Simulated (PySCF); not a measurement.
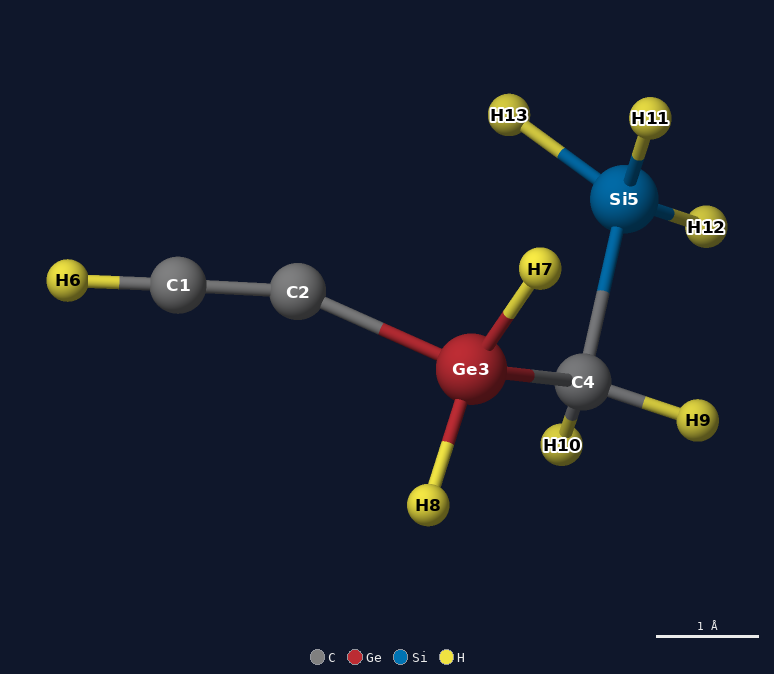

Atoms carry their numbers in the input. Geometry: a frame of a GFN2-xTB molecular-dynamics simulation, not a minimum.

List the bonds and their lengths.

| bond | length (Å) |
| --- | --- |
| C1–C2 | 1.189 |
| C1–H6 | 1.088 |
| C2–Ge3 | 1.892 |
| Ge3–C4 | 1.977 |
| Ge3–H7 | 1.499 |
| Ge3–H8 | 1.453 |
| C4–Si5 | 2.003 |
| C4–H9 | 1.194 |
| C4–H10 | 1.051 |
| Si5–H11 | 1.467 |
| Si5–H12 | 1.420 |
| Si5–H13 | 1.490 |

The PBE0/pcSseg-1 NMR shielding run behind this (13 atoms in its input) needed 46 s (wall time) on one thread (processor not recorded).
